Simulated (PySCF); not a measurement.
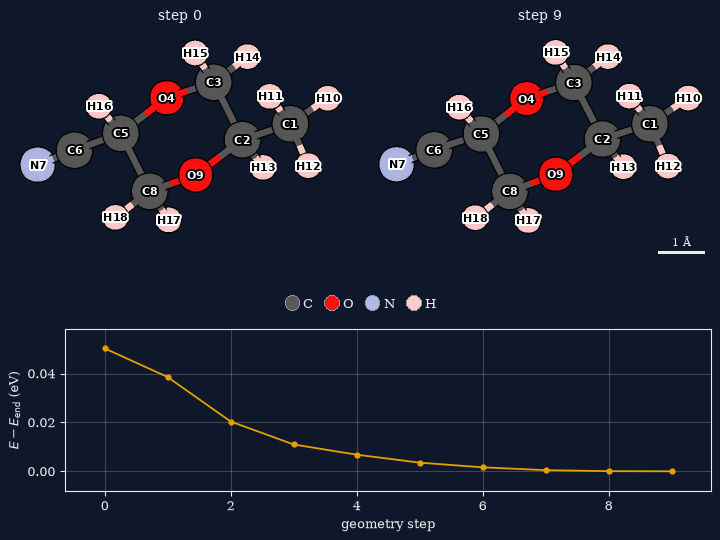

First and last geometry of a relaxation of C$_{6}$H$_{9}$NO$_{2}$, with the history of the run. The picture is a ball-and-stick view, seen at a tilt.

The start comes from GFN2-xTB.

Computed with PBE0-D3(BJ)/def2-SVP geometry optimisation, gas phase in PySCF 2.14.0, density-fitted response routines. 

Q: Read the history and describe the run.

A: It converged. Over 9 geometry steps the energy falls by 0.050 eV. H16 moves most after the best rigid fit: 0.028 Å. Largest moves by element: H 0.028 Å, N 0.027 Å, O 0.019 Å, C 0.018 Å. Near-neighbour distances that change, for instance: C5–C6 1.448 → 1.463 Å, O4–C5 1.417 → 1.402 Å, C6–N7 1.142 → 1.156 Å, C2–C3 1.534 → 1.520 Å. The run took of the order of 5 core-minutes on a shared host.
